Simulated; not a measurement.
# ZrNbBN, from a guessed structure to a relaxed one

Starting from a made-up structure for ZrNbBN, the aim is the relaxed cell, its shortest contacts and, where a second run follows, its electronic structure.

Main program and level: unnamed code; DFT, PBE, plane-wave PAW, files of the set soft_1, scalar-relativistic, no spin, cell and ions relaxed at zero pressure; PAW set soft_1, in the first sound run; inputs show where later runs differ.

## (1) The starting structure

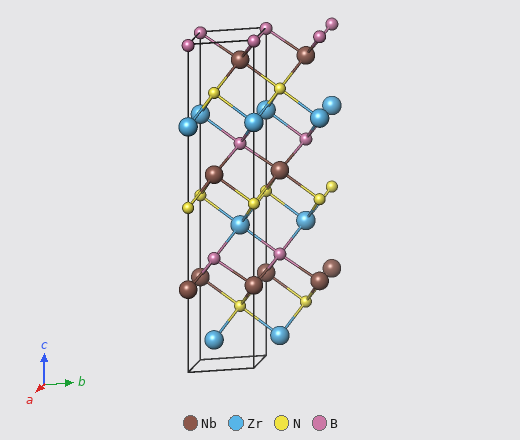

The cell as given, slightly off an axis (niobium brown, zirconium blue, nitrogen yellow, boron pink). 1×2×1 cells are drawn. This picture shows the conventional cell, with its axes. Bonds to atoms that aren't drawn are left out. Some periodic images of atoms are drawn too.

## (2) Relaxation of the guess

The guessed cell has no reason to be at equilibrium. It is relaxed with the atoms, within the space group of the guess.

File input.yaml:

```yaml
crystal:
  lattice:
    - [1.585, 0.915100177, 5.040666667]
    - [-1.585, 0.915100177, 5.040666667]
    - [0.0, -1.830200353, 5.040666667]
  atoms:
    - { symbol: Nb, position: [0.74786666, 0.74786666, 0.74786666] }
    - { symbol: Zr, position: [0.251399993, 0.251399993, 0.251399993] }
    - { symbol: "N", position: [0.498633327, 0.498633327, 0.498633327] }
    - { symbol: B, position: [0.003199993, 0.003199993, 0.003199993] }
kpoints:
  mp_grid: { grid: [10, 10, 10] }
scf:
  occupations: { method: fermi_dirac, width: 0.05 }
hamiltonian:
  xc: pbe
  pseudopotentials: { kind: paw, paw: { folder: soft_1 } }
relax:
  f_tol: 0.015
  max_steps: 70
  cell: {}
output:
  forces: true
  stress: true
```

Started as:

```sh
$ dft run input.yaml --threads 4 --pin off --max-ram 8192MiB --backend cpu --events-out ev --progress --plain --runs-dir out
```

Numbers of over 12 decimals in the logs are rounded to 6 here.

Log:

```text
basis.fft_grid_basis auto: the FFT boxes are laid along the combinations [[1, 0, -1], [0, 1, -1], [0, 0, 1]] of the cell's own vectors, 3.170, 3.170 and 5.363 Å long. The dense box has 24×24×36 points. Along the cell's own vectors, as sized, it would have 36×36×36, 2.25 times as many. Of the 6 symmetry operations that the crystal satisfies within crystal.symmetry.tolerance (time reversal apart; of a slab, those that  [...]
Engine: dft, aarch64-unknown-linux-gnu
Pseudopotentials: kind: paw
Pseudopotential: Nb, paw, valence charge 13, recommended cutoff 420 eV (normal), soft_1/Nb.paw
Pseudopotential: Zr, paw, valence charge 12, recommended cutoff 420 eV (normal), soft_1/Zr.paw
Pseudopotential: N, paw, valence charge 5, recommended cutoff 420 eV (normal), soft_1/N.paw
Pseudopotential: B, paw, valence charge 3, recommended cutoff 420 eV (normal), soft_1/B.paw
Functional definition: PBE
  parameter kappa = 0.804
  parameter beta = 0.066725
  exchange = pbe_x(kappa = kappa, mu = beta*pi^2/3)
  correlation = pbe_c(beta = beta)
Crystal: 4 atoms, lattice volume = 43.867 Å³
Basis set: ecut = 420 eV, 845 PW (Γ), FFT grids on a1−a3, a2−a3, a3, exchange–correlation on 48×48×72 points (8 copies of the dense FFT grid, shifted against one another)
Bands: 21, of which v1, the nominal top of the filled ones, is band 17 counted from 1 (16 counted from 0)
Symmetry: 6 space group operations
Space group: R3m (ITA 160), of the structure as read, at distance tolerance 3.5e-5 Å
k-points: 116 of 1000 (time reversal used)
Non-local potential: Nb, projectors of the file, l = 0: 3, l = 1: 2, l = 2: 2, l = 3: 1
Non-local potential: Zr, projectors of the file, l = 0: 3, l = 1: 2, l = 2: 2, l = 3: 1
Non-local potential: N, projectors of the file, l = 0: 2, l = 1: 2, l = 2: 1
Non-local potential: B, projectors of the file, l = 0: 2, l = 1: 2, l = 2: 1
PAW form: soft (Blöchl's): semilocal exchange-correlation on the pseudo side does not see the compensation charge
PAW one-centre angular grid: Nb, 590 points (default); XC on 64 Gauss nodes
PAW one-centre angular grid: Zr, 590 points (default); XC on 64 Gauss nodes
PAW one-centre angular grid: N, 110 points (default); XC on 64 Gauss nodes
PAW one-centre angular grid: B, 110 points (default); XC on 64 Gauss nodes
Initial density: superposition of atomic densities (chi_scale 0.1, normalization cell, long waves kept (reshape's long-wave potential 0.04 eV rms))
Initial wavefunctions: pseudopotential atomic-orbital guess
Functional: x = pbe(κ = 0.804, μ = 0.219515), c = pbe(β = 0.066725)
SCF iter   1: F=—  HF=-9286.274454 eV  |F-HF|=—  |Δ(HF+E_count)|=         —  Δρ=1.58e-1  dr2=3.08e1  ethr=3.10e-3  ⟨swp⟩=6.0  Hψ=11483  notcnv=0
preconditioner: auto → Kerker (q_TF=auto, 2.602 Å⁻¹)  [metal: Δε(μ)=0.048 eV  Ē_g=17.852 eV  σ=0.050 eV  W_gap=0.23  n_scr=16 (ndim 8)  ℏωp=30.2 eV  f_vac=0.000  D(μ)=1.04/eV (n_scr^D=2)]
SCF iter   2: F=—  HF=-9280.779631 eV  |F-HF|=—  |Δ(HF+E_count)|=    5.49e0  Δρ=6.96e-2  dr2=7.27e0  ethr=3.10e-3  ⟨swp⟩=3.0  Hψ=6043  notcnv=0  defer=4
SCF iter   3: F=—  HF=-9279.397188 eV  |F-HF|=—  |Δ(HF+E_count)|=    1.38e0  Δρ=2.23e-2  dr2=5.01e-1  ethr=3.10e-3  ⟨swp⟩=3.3  Hψ=5665  notcnv=0  defer=4
SCF iter   4: F=—  HF=-9279.333397 eV  |F-HF|=—  |Δ(HF+E_count)|=   6.38e-2  Δρ=2.11e-2  dr2=3.04e-1  ethr=1.52e-3  ⟨swp⟩=3.3  Hψ=5450  notcnv=0  defer=2
SCF iter   5: F=—  HF=-9279.276340 eV  |F-HF|=—  |Δ(HF+E_count)|=   5.71e-2  Δρ=4.56e-3  dr2=2.44e-2  ethr=9.21e-4  ⟨swp⟩=2.1  Hψ=3935  notcnv=0  defer=2
SCF iter   6: F=—  HF=-9279.272450 eV  |F-HF|=—  |Δ(HF+E_count)|=   3.89e-3  Δρ=1.67e-3  dr2=1.34e-3  ethr=7.40e-5  ⟨swp⟩=2.2  Hψ=3718  notcnv=0  defer=3
SCF iter   7: F=—  HF=-9279.272283 eV  |F-HF|=—  |Δ(HF+E_count)|=   1.67e-4  Δρ=5.64e-4  dr2=2.56e-4  ethr=4.06e-6  ⟨swp⟩=2.0  Hψ=3413  notcnv=0  defer=3
SCF iter   8: F=—  HF=-9279.272250 eV  |F-HF|=—  |Δ(HF+E_count)|=   3.32e-5  Δρ=6.34e-5  dr2=1.76e-6  ethr=7.76e-7  ⟨swp⟩=2.1  Hψ=3109  notcnv=0  defer=3
SCF iter   9: F=—  HF=-9279.272253 eV  |F-HF|=—  |Δ(HF+E_count)|=   3.32e-6  Δρ=1.69e-5  dr2=1.93e-7  ethr=5.33e-9  ⟨swp⟩=2.6  Hψ=4278  notcnv=0  defer=3
SCF iter  10: F=-9279.272253 eV  HF=-9279.272253 eV  |F-HF|=1.20e-9  |Δ(HF+E_count)|=   1.99e-8  Δρ=2.00e-6  dr2=2.25e-9  ethr=3.03e-10  ⟨swp⟩=4.0  Hψ=8058  notcnv=0
SCF 1 converged in 10 iterations: F = -9279.272253 eV  dr2 = 2.25e-9
  greatest PAW one-centre occupation: 0.998 electrons in one spin orbital (limit 2), on the Nb atom at site 0 (counted from 0), in its partial waves of l = 0
relax step   1: F+E_penalty+E_count = -9279.27225345 eV  Δ(F+E_penalty+E_count) = +0.000e0 eV  max|allowed force component| = 2.187e0 eV/Å  Δτ_max = 0.0000 Å  P = +37.511 GPa  Ω = 43.867 Å³  (10 SCF iters, dr2 threshold 1.00e-7 eV, accepted)
Crystal: 4 atoms, lattice volume = 48.418 Å³
Basis set: ecut = 420 eV, 959 PW (Γ), FFT grids on a1−a3, a2−a3, a3, exchange–correlation on 48×48×72 points (8 copies of the dense FFT grid, shifted against one another)
Initial density: handed on by an earlier stage of this run
Initial wavefunctions: those handed on with the density
SCF iter   1: F=—  HF=-9280.301944 eV  |F-HF|=—  |Δ(HF+E_count)|=         —  Δρ=3.57e-2  dr2=2.01e0  ethr=3.10e-3  ⟨swp⟩=6.7  Hψ=11873  notcnv=0
preconditioner: auto → Kerker (q_TF=auto, 2.559 Å⁻¹)  [metal: Δε(μ)=0.010 eV  Ē_g=7.486 eV  σ=0.050 eV  W_gap=0.05  n_scr=16 (ndim 8)  ℏωp=22.0 eV  f_vac=0.000  D(μ)=1.69/eV (n_scr^D=16)]
SCF iter   2: F=—  HF=-9280.017995 eV  |F-HF|=—  |Δ(HF+E_count)|=   2.84e-1  Δρ=1.31e-2  dr2=2.90e-1  ethr=3.10e-3  ⟨swp⟩=2.0  Hψ=3843  notcnv=0
SCF iter   3: F=—  HF=-9279.968193 eV  |F-HF|=—  |Δ(HF+E_count)|=   4.98e-2  Δρ=5.22e-3  dr2=3.71e-2  ethr=8.78e-4  ⟨swp⟩=2.0  Hψ=3257  notcnv=0
SCF iter   4: F=—  HF=-9279.959922 eV  |F-HF|=—  |Δ(HF+E_count)|=   8.27e-3  Δρ=2.24e-3  dr2=6.24e-3  ethr=1.12e-4  ⟨swp⟩=2.3  Hψ=4349  notcnv=0
SCF iter   5: F=—  HF=-9279.958721 eV  |F-HF|=—  |Δ(HF+E_count)|=   1.20e-3  Δρ=1.13e-3  dr2=7.79e-4  ethr=1.89e-5  ⟨swp⟩=1.9  Hψ=3306  notcnv=0
SCF iter   6: F=—  HF=-9279.958541 eV  |F-HF|=—  |Δ(HF+E_count)|=   1.80e-4  Δρ=2.43e-4  dr2=3.14e-5  ethr=2.36e-6  ⟨swp⟩=2.0  Hψ=3583  notcnv=0
SCF iter   7: F=—  HF=-9279.958537 eV  |F-HF|=—  |Δ(HF+E_count)|=   3.68e-6  Δρ=4.99e-5  dr2=1.80e-6  ethr=9.51e-8  ⟨swp⟩=2.4  Hψ=3677  notcnv=0
SCF iter   8: F=-9279.958537 eV  HF=-9279.958537 eV  |F-HF|=2.73e-9  |Δ(HF+E_count)|=   6.89e-8  Δρ=8.17e-6  dr2=3.03e-8  ethr=1.21e-9  ⟨swp⟩=4.0  Hψ=8588  notcnv=0
SCF 2 converged in 8 iterations: F = -9279.958537 eV  dr2 = 3.03e-8
relax step   2: F+E_penalty+E_count = -9279.95853683 eV  Δ(F+E_penalty+E_count) = -6.863e-1 eV  max|allowed force component| = 5.015e-1 eV/Å  Δτ_max = 0.0667 Å  P = +5.281 GPa  Ω = 48.418 Å³  energy of the carried Pulay correction = -4.482e-3 eV  (8 SCF iters, dr2 threshold 4.00e-7 eV, accepted)
Crystal: 4 atoms, lattice volume = 49.525 Å³
Basis set: ecut = 420 eV, 1007 PW (Γ), FFT grids on a1−a3, a2−a3, a3, exchange–correlation on 48×48×72 points (8 copies of the dense FFT grid, shifted against one another)
iter 1 solved again at ethr=6.86e-5 eV; its pass at ethr=3.10e-3 eV (dr2=2.26e-2 eV) is discarded
SCF iter   1: F=—  HF=-9279.989727 eV  |F-HF|=—  |Δ(HF+E_count)|=         —  Δρ=5.23e-3  dr2=2.30e-2  ethr=6.86e-5  ⟨swp⟩=1.0  Hψ=14508  notcnv=0
preconditioner: auto → Kerker (q_TF=auto, 2.550 Å⁻¹)  [metal: Δε(μ)=0.012 eV  Ē_g=7.372 eV  σ=0.050 eV  W_gap=0.06  n_scr=16 (ndim 8)  ℏωp=21.8 eV  f_vac=0.000  D(μ)=1.61/eV (n_scr^D=16)]
SCF iter   2: F=—  HF=-9279.986477 eV  |F-HF|=—  |Δ(HF+E_count)|=   3.25e-3  Δρ=1.98e-3  dr2=2.87e-3  ethr=6.86e-5  ⟨swp⟩=2.0  Hψ=3516  notcnv=0
SCF iter   3: F=—  HF=-9279.986064 eV  |F-HF|=—  |Δ(HF+E_count)|=   4.13e-4  Δρ=1.01e-3  dr2=9.60e-4  ethr=8.70e-6  ⟨swp⟩=1.6  Hψ=2883  notcnv=0
SCF iter   4: F=—  HF=-9279.985871 eV  |F-HF|=—  |Δ(HF+E_count)|=   1.93e-4  Δρ=2.38e-4  dr2=4.85e-5  ethr=2.91e-6  ⟨swp⟩=2.2  Hψ=3222  notcnv=0
SCF iter   5: F=—  HF=-9279.985888 eV  |F-HF|=—  |Δ(HF+E_count)|=   1.65e-5  Δρ=7.13e-5  dr2=4.56e-6  ethr=1.47e-7  ⟨swp⟩=2.0  Hψ=3306  notcnv=0
SCF iter   6: F=-9279.985887 eV  HF=-9279.985887 eV  |F-HF|=1.40e-7  |Δ(HF+E_count)|=   6.10e-7  Δρ=2.24e-5  dr2=2.80e-7  ethr=1.21e-9  ⟨swp⟩=3.0  Hψ=9359  notcnv=0
SCF 3 converged in 6 iterations: F = -9279.985887 eV  dr2 = 2.80e-7
relax step   3: F+E_penalty+E_count = -9279.98588676 eV  Δ(F+E_penalty+E_count) = -2.735e-2 eV  max|allowed force component| = 1.724e-1 eV/Å  Δτ_max = 0.0275 Å  P = -0.162 GPa  Ω = 49.525 Å³  energy of the carried Pulay correction = -5.506e-3 eV  (6 SCF iters, dr2 threshold 4.00e-7 eV, accepted)
[...]
relax step   4: F+E_penalty+E_count = -9279.98721877 eV  Δ(F+E_penalty+E_count) = -1.332e-3 eV  max|allowed force component| = 3.846e-2 eV/Å  Δτ_max = 0.0060 Å  P = -0.146 GPa  Ω = 49.511 Å³  energy of the carried Pulay correction = -5.493e-3 eV  (6 SCF iters, dr2 threshold 4.00e-7 eV, accepted)
[...]
relax step   5: F+E_penalty+E_count = -9279.98750316 eV  Δ(F+E_penalty+E_count) = -2.844e-4 eV  max|allowed force component| = 2.231e-2 eV/Å  Δτ_max = 0.0015 Å  P = +0.113 GPa  Ω = 49.454 Å³  energy of the carried Pulay correction = -5.441e-3 eV  (4 SCF iters, dr2 threshold 3.81e-7 eV, accepted)
[...]
relax step   6: F+E_penalty+E_count = -9279.98750950 eV  Δ(F+E_penalty+E_count) = -6.344e-6 eV  max|allowed force component| = 2.341e-3 eV/Å  Δτ_max = 0.0008 Å  P = -0.003 GPa  Ω = 49.479 Å³  energy of the carried Pulay correction = -5.463e-3 eV  (4 SCF iters, dr2 threshold 6.05e-8 eV, accepted)
[...]
relax step   7: F+E_penalty+E_count = -9279.99771881 eV  Δ(F+E_penalty+E_count) = -1.021e-2 eV  max|allowed force component| = 2.239e-3 eV/Å  Δτ_max = 0.0000 Å  P = +0.271 GPa  Ω = 49.479 Å³  stress off target by 3.85e-1 GPa  SCF on the basis re-selected at this cell (its energy is not comparable with the rows above)  (7 SCF iters)
[...]
relax step   8: F+E_penalty+E_count = -9279.99770358 eV  Δ(F+E_penalty+E_count) = +1.524e-5 eV  max|allowed force component| = 8.587e-3 eV/Å  Δτ_max = 0.0005 Å  P = -0.091 GPa  Ω = 49.556 Å³  energy of the carried Pulay correction = -6.584e-5 eV  (5 SCF iters, dr2 threshold 3.72e-7 eV, accepted)
[...]
relax step   9: F+E_penalty+E_count = -9279.99773067 eV  Δ(F+E_penalty+E_count) = -2.709e-5 eV  max|allowed force component| = 2.166e-3 eV/Å  Δτ_max = 0.0005 Å  P = -0.005 GPa  Ω = 49.537 Å³  energy of the carried Pulay correction = -5.019e-5 eV  (5 SCF iters, dr2 threshold 3.64e-8 eV, accepted)
iter 1 solved again at ethr=4.56e-8 eV; its pass at ethr=3.10e-3 eV (dr2=1.51e-5 eV) is discarded
SCF iter   1: F=—  HF=-9279.997781 eV  |F-HF|=—  |Δ(HF+E_count)|=         —  Δρ=5.45e-6  dr2=1.04e-8  ethr=4.56e-8  ⟨swp⟩=3.0  Hψ=17774  notcnv=0
preconditioner: auto → Kerker (q_TF=auto, 2.550 Å⁻¹)  [metal: Δε(μ)=0.005 eV  Ē_g=7.396 eV  σ=0.050 eV  W_gap=0.02  n_scr=16 (ndim 8)  ℏωp=21.8 eV  f_vac=0.000  D(μ)=1.62/eV (n_scr^D=16)]
SCF iter   2: F=—  HF=-9279.997783 eV  |F-HF|=—  |Δ(HF+E_count)|=   1.69e-6  Δρ=2.87e-6  dr2=5.10e-9  ethr=3.14e-11  ⟨swp⟩=2.2  Hψ=4297  notcnv=0
SCF iter   3: F=—  HF=-9279.997783 eV  |F-HF|=—  |Δ(HF+E_count)|=  3.62e-10  Δρ=1.31e-6  dr2=1.48e-9  ethr=1.55e-11  ⟨swp⟩=2.2  Hψ=3019  notcnv=0
SCF iter   4: F=—  HF=-9279.997783 eV  |F-HF|=—  |Δ(HF+E_count)|=  3.38e-10  Δρ=4.12e-7  dr2=7.87e-11  ethr=4.47e-12  ⟨swp⟩=2.0  Hψ=3420  notcnv=0
SCF iter   5: F=-9279.997783 eV  HF=-9279.997783 eV  |F-HF|=1.82e-12  |Δ(HF+E_count)|=  1.82e-11  Δρ=7.26e-8  dr2=4.09e-12  ethr=1.00e-12  ⟨swp⟩=4.0  Hψ=8034  notcnv=0
SCF 10 converged in 5 iterations: F = -9279.997783 eV  dr2 = 4.09e-12
relax step  10: F+E_penalty+E_count = -9279.99778255 eV  Δ(F+E_penalty+E_count) = -5.188e-5 eV  max|allowed force component| = 2.200e-3 eV/Å  Δτ_max = 0.0000 Å  P = -0.004 GPa  Ω = 49.537 Å³  stress off target by 4.48e-3 GPa  SCF on the basis re-selected at this cell (its energy is not comparable with the rows above)  (5 SCF iters)
basis re-selected at this cell: Δ(F+E_penalty+E_count) = -5.188e-5 eV, ΔP = +0.001 GPa vs the last step (what re-selecting the basis moved, of the pressure what is left beyond the Pulay correction that the steps carried, after the strain that the cell walked since its last selection, with what the two solves' SCF thresholds leave and, on support functions, any second-order correction that the steps lacked; it is no m [...]
SCF converged after 5 iterations
Free energy (F): -9279.997783 eV
Harris-Foulkes:  -9279.997783 eV  (|F-HF|=1.82e-12)
Internal energy: -9279.984484 eV  (E = F + TS)
E sigma→0 (E₀):  -9279.991133 eV
Entropy (-TS):   -0.013299 eV (-3.325 meV/atom)
Fermi energy:    16.361540 eV
--- Per-component energies (eV) ---
  E_band       = -107.024466
  E_kinetic    = 866.345904
  E_local      = -1336.843614  (includes V_loc(G=0)·N_el)
  E_nonlocal   = 210.016087
  E_hartree    = 443.194923
  E_xc         = -414.545304
  E_vxc        = -499.922206  (∫ρ·V_xc dr)
  E_paw        = -6250.912720  (= ΣΔE_a)
  E_vpaw       = -233.011380  (= ΣTr[D̂ρ^β])
  E_aug_tail   = 0.000875  (compensation charges beyond the density's cutoff)
  E_ewald      = -2797.240635
  E_smearing   = -0.013299  (= −TS)
  E_closure    = -0.000000  (closes the sum)
  Σ components = -9279.997783   (vs F -9279.997783, Δ=0.00e0)
--- Forces (eV/Å), atoms counted from 1 ---
  atom   1  Nb    -0.00000000    -0.00000000    -0.00110697
  atom   2  Zr    -0.00000000     0.00000000     0.00035275
  atom   3  N      0.00000000    -0.00000000    -0.00144629
  atom   4  B     -0.00000000     0.00000000     0.00219946
  max |Σ_I F_I| component: 1.05e-6 eV/Å
--- Stress (GPa, compression-positive) ---
       -0.004484       0.000000      -0.000000
        0.000000      -0.004484       0.000000
       -0.000000       0.000000      -0.003769
  P = ⅓ Tr σ = -0.0042 GPa (-0.042 kbar)
--- Relaxed structure (8 steps of the walk, 8 accepted, 2 SCFs on fresh bases) ---
  F+E_penalty+E_count = -9279.99778255 eV   max|allowed force component| = 2.200e-3 eV/Å   (the final SCF, on the basis selected at the relaxed cell)
  cell:  # Å, volume = 49.5375 Å³
    - [1.631900, 0.942178, 5.369776]
    - [-1.631900, 0.942178, 5.369776]
    - [0, -1.884356, 5.369776]
  atoms:
    - { symbol: Nb, position: [0.750778, 0.750778, 0.750778] }
    - { symbol: Zr, position: [0.248364, 0.248364, 0.248364] }
    - { symbol: N, position: [0.497457, 0.497457, 0.497457] }
    - { symbol: B, position: [0.0045012, 0.0045012, 0.0045012] }
```

It took 22 s on 4 threads of Arm Neoverse V2, shared host; peak memory 0.48 GiB.

This run has no spin polarisation although its electron count is odd.

Relaxation path:

```
step  energy less that of the first step (eV)  largest force component (eV/Å)  pressure (GPa)  volume (Å³)
   1                                   0.0000                          2.1871           37.51        43.87
   2                                  -0.6863                          0.5015            5.28        48.42
   3                                  -0.7136                          0.1724           -0.16        49.53
   4                                  -0.7150                          0.0385           -0.15        49.51
   5                                  -0.7153                          0.0223            0.11        49.45
   6                                  -0.7153                          0.0023            0.00        49.48
  7*                                  -0.7255                          0.0022            0.27        49.48
   8                                  -0.7255                          0.0086           -0.09        49.56
   9                                  -0.7255                          0.0022            0.00        49.54
 10*                                  -0.7255                          0.0022            0.00        49.54
```

Relaxation steps marked * repeat the geometry before them on a plane-wave basis chosen anew for their cell, so energy and pressure can jump there.

The run keeps the 6 symmetry operations that it works with, so distortions that break them were not tested.

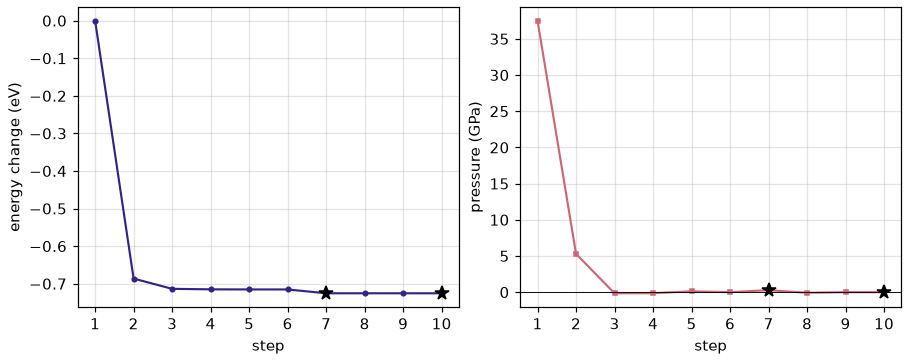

Energy and pressure along the relaxation. Stars mark steps on a basis chosen anew.

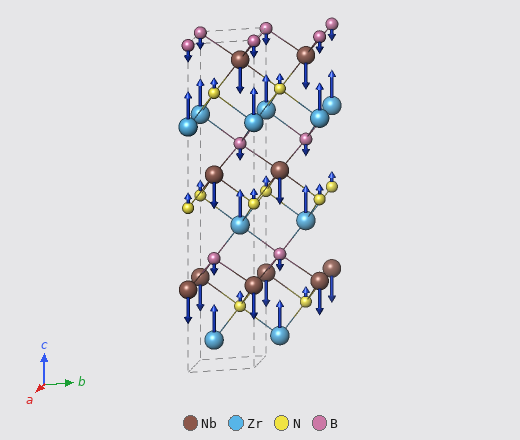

Displacements in the relaxation, exaggerated, measured against the changing cell; the longest in the cell stands for 0.05 Å. Bonds to atoms that aren't drawn are left out. 1×2×1 conventional cells are drawn. Some periodic images of atoms are drawn too.

```
conventional cell, symmetrised  before   after   change
                         a (Å)   3.170   3.264   +3.0 %
                         b (Å)   3.170   3.264   +3.0 %
                         c (Å)  15.122  16.109   +6.5 %
              volume (Å³/atom)   10.97   12.38  +12.9 %
```

The atoms that moved most (Å, as changes of fractional coordinates times the final cell):

```
atom     dx     dy      dz  length
 Zr2  0.000  0.000  -0.049   0.049
 Nb1  0.000  0.000   0.047   0.047
  B4  0.000  0.000   0.021   0.021
  N3  0.000  0.000  -0.019   0.019
```

Final coordinates:

```cif
data_structure
_symmetry_space_group_name_H-M 'P 1'
_symmetry_Int_Tables_number 1
_cell_length_a 5.6908
_cell_length_b 5.6908
_cell_length_c 5.6908
_cell_angle_alpha 33.328
_cell_angle_beta 33.328
_cell_angle_gamma 33.328
_cell_volume 49.54
loop_
_atom_site_label
_atom_site_type_symbol
_atom_site_fract_x
_atom_site_fract_y
_atom_site_fract_z
_atom_site_occupancy
Nb1 Nb 0.75078 0.75078 0.75078 1
Zr2 Zr 0.24836 0.24836 0.24836 1
N3 N 0.49746 0.49746 0.49746 1
B4 B 0.00450 0.00450 0.00450 1
```

This step gave:

```yaml
free_energy: -9279.9978 eV
energy_at_zero_smearing: -9279.9911 eV
smearing_term_ts: 0.01330 eV
fermi_energy: 16.36 eV
electrons: 33
symmetry_operations: 6
pressure: -0.004246 GPa
```

The shortest distance of each pair, which need not be the same contact before and after:

```
pair  guess (Å)  relaxed (Å)
B–Nb      2.177        2.279
N–Nb      2.229        2.283
N–Zr      2.246        2.322
B–Zr      2.238        2.372
 B–N      3.059        3.188
```

The relaxation ends with a largest force component of 0.0022 eV/Å and a pressure of 0.00 GPa.

(Continued in part 2 of 2.)

[Logs are printed without paths, hosts, clocks, repeated set-up lines and the standing remarks that a program may print on its own settings, such as how far it seeks lower states.]

[Hosts, paths, dates, database ids (printed as entryN), source tags and the programs' standing remarks are cut or masked in the printed files.]
